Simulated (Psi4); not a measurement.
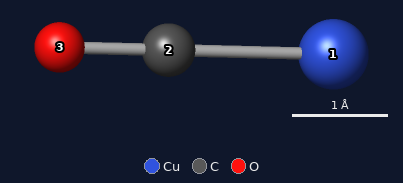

*The structure as given in the input (ball-and-stick view, seen at a tilt; atoms are numbered from 1 in the order of the input). Sticks mark near contacts.*

Bond lengths as drawn: C–Cu 1.81 Å and C–O 1.20 Å.

# Single-point calculation, with input and output: CCuO

System: CCuO (Cu(CO)), multiplicity 2, SMILES [O+]#[C-]->[Cu].
Method: SCS(N)-MP2/def2-SVPD, UHF (Psi4 1.11).

The run did not end well. The geometry comes from this level: GFN2-xTB.

Input (job.dat):
```
memory 1600 MB

molecule {
  0 2
  Cu    -0.015250     0.020630    -1.608240
  C      0.002160    -0.002740     0.204610
  O      0.013100    -0.017890     1.403630
  symmetry c1
}

set basis def2-SVPD
set reference uhf
set scf_type df
set freeze_core true
set maxiter 5

E, wfn = energy("scs(n)-mp2", return_wfn=True)
```

Launch command:
```bash
psi4 -n 1 job.dat job.out
```

Output:
```
Psi4 1.11 release

   => Loading Basis Set <=

    Name: DEF2-SVPD
    Role: ORBITAL
    Keyword: BASIS

         ---------------------------------------------------------
                                   SCF
                              UHF Reference
                        1 Threads,   1525 MiB Core
         ---------------------------------------------------------

  ==> Geometry <==

    Molecular point group: c1
    Full point group: Cs

    Geometry (in Angstrom), charge = 0, multiplicity = 2:

       Center              X                  Y                   Z               Mass
    ------------   -----------------  -----------------  -----------------  -----------------
         CU           0.011070050180    -0.769104417083    -0.000000000000    62.929597720000
         C           -0.015293953561     1.043788113324     0.000000000000    12.000000000000
         O           -0.032079343593     2.242836242959     0.000000000000    15.994914619570

  Running in c1 symmetry.

  Rotational constants: A = 11887048.27346  B =      0.12890  C =      0.12890 [cm^-1]
  Rotational constants: A = 356364742026.45770  B =   3864.20983  C =   3864.20978 [MHz]
  Nuclear repulsion =  112.723078028422734

  Charge       = 0
  Multiplicity = 2
  Electrons    = 43
  Nalpha       = 22
  Nbeta        = 21

  ==> Algorithm <==

  SCF Algorithm Type is DF.
  DIIS enabled.
  MOM disabled.
  Fractional occupation disabled.
  Guess Type is SAD.
  Energy threshold   = 1.00e-08
  Density threshold  = 1.00e-08
  Integral threshold = 1.00e-12

  ==> Primary Basis <==

  Basis Set: DEF2-SVPD
    Blend: DEF2-SVPD
    Number of shells: 29
    Number of basis functions: 77
    Number of Cartesian functions: 86
    Spherical Harmonics?: true
    Max angular momentum: 3

   => Loading Basis Set <=

    Name: (DEF2-SVPD AUX)
    Role: JKFIT
    Keyword: DF_BASIS_SCF

  ==> Integral Setup <==

  DFHelper Memory: AOs need 0.021 GiB; user supplied 1.118 GiB.
  SCF_SUBTYPE=INCORE selected. In-core MEM_DF algorithm will be used.
  Using in-core AOs.

  ==> MemDFJK: Density-Fitted J/K Matrices <==

    J tasked:                   Yes
    K tasked:                   Yes
    wK tasked:                   No
    Memory [MiB]:              1144
    Algorithm:                 Core
    Schwarz Cutoff:           1E-12
    Mask sparsity (%):       2.0240
    Fitting Condition:        1E-10

   => Auxiliary Basis Set <=

  Basis Set: (DEF2-SVPD AUX)
    Blend: DEF2-UNIVERSAL-JKFIT
    Number of shells: 108
    Number of basis functions: 416
    Number of Cartesian functions: 559
    Spherical Harmonics?: true
    Max angular momentum: 6

  Minimum eigenvalue in the overlap matrix is 4.0657178021E-04.
  Reciprocal condition number of the overlap matrix is 7.3539666238E-05.
    Using symmetric orthogonalization.

  ==> Pre-Iterations <==

  SCF Guess: Superposition of Atomic Densities via on-the-fly atomic UHF (no occupation information).

   -------------------------
    Irrep   Nso     Nmo
   -------------------------
     A         77      77
   -------------------------
    Total      77      77
   -------------------------

  ==> Iterations <==

                           Total Energy        Delta E     RMS |[F,P]|

   @DF-UHF iter SAD: -1747.14094280431914   -1.74714e+03   0.00000e+00
   @DF-UHF iter   1: -1749.27315262179582   -2.13221e+00   2.73709e-02 DIIS/ADIIS
   @DF-UHF iter   2: -1714.93715542335940    3.43360e+01   6.52825e-02 DIIS/ADIIS
   @DF-UHF iter   3: -1751.20383814077286   -3.62667e+01   4.38670e-03 DIIS/ADIIS
   @DF-UHF iter   4: -1751.25817323731826   -5.43351e-02   3.80597e-03 DIIS/ADIIS
   @DF-UHF iter   5: -1751.28866960319215   -3.04964e-02   8.50964e-04 DIIS/ADIIS

PsiException: Could not converge SCF iterations in 5 iterations.

  Failed to converge.

psi4.driver.p4util.exceptions.SCFConvergenceError: Could not converge SCF iterations in 5 iterations.

Printing out the relevant lines from the Psithon --> Python processed input file:
    core.set_global_option("BASIS", "def2-SVPD")
    core.set_global_option("REFERENCE", "uhf")
    core.set_global_option("SCF_TYPE", "df")
    core.set_global_option("FREEZE_CORE", "true")
    core.set_global_option("MAXITER", 5)
--> E, wfn = energy("scs(n)-mp2", return_wfn=True)

!-----------------------------------------------------!
!                                                     !
!  Could not converge SCF iterations in 5 iterations. !
!                                                     !
!-----------------------------------------------------!

    Psi4 run time: 0:00:00.77
```

What the run reported:

| quantity | value |
| --- | --- |
| outcome | not converged |
| hardware | 1 thread of Intel Xeon (Granite Rapids), 16 GiB of memory available, shared host |
| wall time | 1.7 s |
| peak memory | 0.22 GiB |

Diagnosis:

Some settings of this run were drawn to be unusual or wrong (maxiter set to 5). The run did not converge: “Could not converge SCF iterations in 5 iterations.” Its last values are not results.
